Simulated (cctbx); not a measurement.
# Bonding in the diffraction of BaO

BaO in the hexagonal space group P6₃/mmc, a = 3.856 Å and c = 6.811 Å. Static structure factors of the conventional cell, from a density by PBE in GPAW (a 550 eV cutoff and 6 × 6 × 3 k-points), are set against those of free spherical atoms at the same places. The cell and the atoms were relaxed with PBE first.

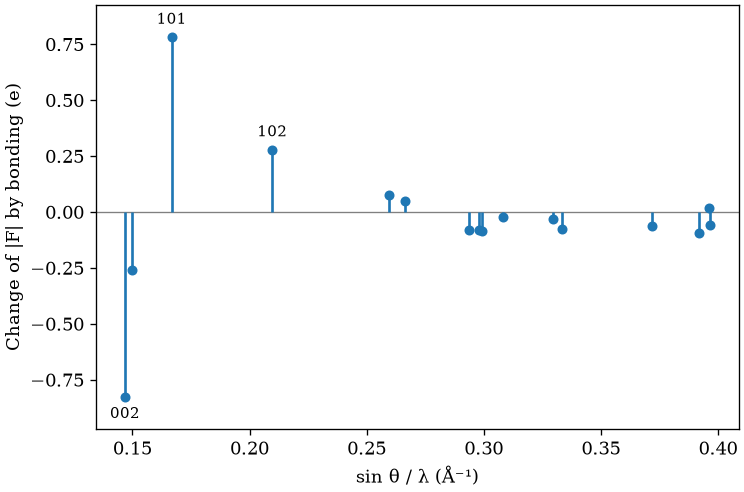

Among the reflections shown the largest change is on 002: |F| goes from 83.16 to 82.33 e, a change of −1.0 %. Past 0.26 Å⁻¹ no reflection shown changes by more than 0.10 e. The outer electrons, which bonding moves, are spread out in space, so they scatter to low angles; the compact cores rule the rest.

| reflection | d (Å) | free atoms (e) | crystal (e) | change (e) |
| --- | --- | --- | --- | --- |
| 002 | 3.405 | 83.16 | 82.33 | −0.826 |
| 100 | 3.340 | 89.31 | 89.05 | −0.260 |
| 101 | 2.998 | 10.65 | 11.43 | 0.780 |
| 102 | 2.384 | 93.38 | 93.66 | 0.277 |
| 110 | 1.928 | 91.13 | 91.20 | 0.074 |
| 103 | 1.877 | 7.86 | 7.91 | 0.050 |
| 004 | 1.703 | 86.25 | 86.17 | −0.081 |
| 112 | 1.678 | 69.25 | 69.17 | −0.080 |

BaO normally takes another structure (Fm3̄m).

Unless a measurement is named, the values are calculated.

Measured cost of this study's runs, whether or not they are used above (BaO), on shared hosts:

| program | run | level | atoms | k-mesh | cutoff | hardware | wall time |
| --- | --- | --- | --- | --- | --- | --- | --- |
| GPAW | SCF and density | PBE | 4 | 6×6×3 | 550 eV | 4 MPI ranks of Arm Neoverse N1 | 15 s |
| cctbx | structure factors | – | – | – | – | 1 thread of Arm Neoverse N1 | 0.41 s |

Each time is that of one step. Some steps read the files of earlier runs, which need not all be listed here.
